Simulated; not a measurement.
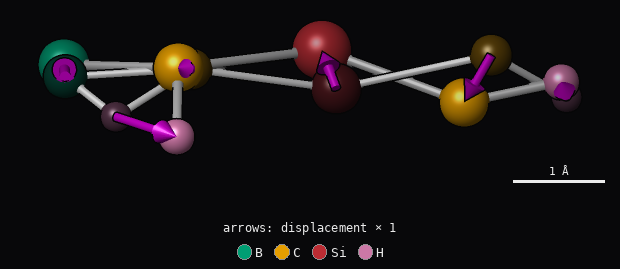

A relaxation of C₂H₂BSi (charge +1). The starting structure is drawn faded, the final one solid; purple arrows show the displacements, at their true length. The two geometries are superimposed by the best rigid fit.

A ball-and-stick model, seen at a tilt.



Method: RKS PBE-D4/def2-SVP. (force threshold 0.03 eV/Å; at most 250 steps)

Atoms of which element are displaced furthest, and by how much?

Answer. Hydrogen: up to 0.92 Å, against 0.62 Å for carbon.

What happened in the run?

Answer. After 10 accepted moves (13 points after the start) the energy has fallen by 169.5 kcal/mol. The largest force component goes from 29 to 0.0066 eV/Å. The line search rejected the trial steps at points 8, 10, 12 of the run, counted from 0. The largest move after the best rigid fit is that of an H atom, 0.92 Å. Largest moves by element: H 0.92 Å, C 0.62 Å, B 0.60 Å, Si 0.54 Å. Some distances before and after: B–H 0.812 → 2.153 Å, C–Si 1.651 → 1.786 Å, B–C 1.390 → 1.465 Å, C–H 1.060 → 1.118 Å. Bonds break, among them: B–H (0.81 → 2.15 Å). Among the angles between lasting bonds that change: B–C–H 35.6° → 112.2°, B–C–Si 163.9° → 122.0°, Si–C–H 140.4° → 114.6°. Among other motions, groups turn about C–Si by about 25°.

The run behind this (6 atoms in its input) took 25 s of wall time on 2 threads of Arm Neoverse V1. The command was `dft run in.yaml --threads 2 --pin off --events-out ev --progress --plain --max-ram 4352MiB`. The host was shared, so the time is rough. The program was a development build.
